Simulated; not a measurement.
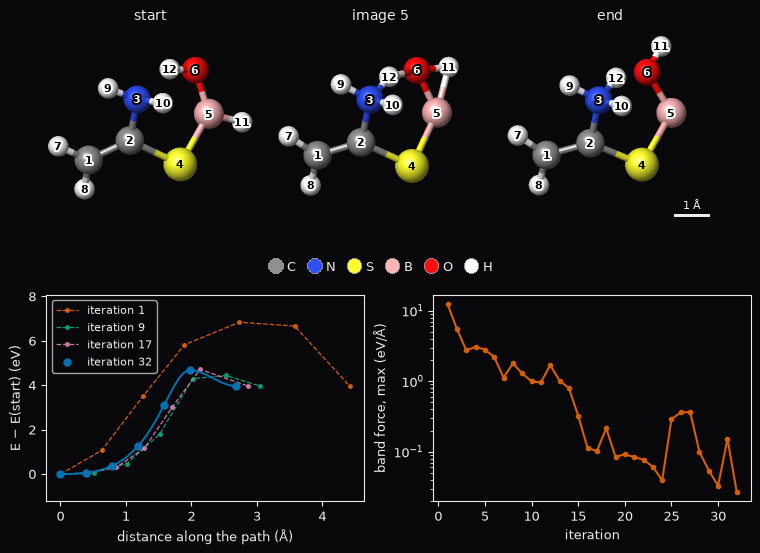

A nudged-elastic-band calculation for C₂H₆BNOS. Images are numbered from 0 (start) to 6 (end). The plot follows the band through its iterations. A ball-and-stick model, seen from a free direction.

All numbers below come from RKS PBE0-D4/cc-pVDZ. Run with 5 movable images; climbing image; force threshold 0.05 eV/Å; iteration limit 60; starting path through a guess of the saddle point.

Question: Judge this run.

Answer: The result is final at these settings. The band converged in 32 iterations. The largest component of the band force went from 12 to 0.027 eV/Å. The climbing image converged on the top of the path. Its vibrational analysis gives one imaginary mode (1707i cm⁻¹), as a transition state must have. The first iteration put the highest image at 6.84 eV. The energy climbs by 4.68 eV to image 5 and then falls by 0.71 eV, so the end point sits at +3.97 eV.

Cost: 3.8 min on 2 threads of AMD EPYC 9R45 96-Core Processor (Zen 5), with other jobs on the host, peak memory 0.3 GiB.
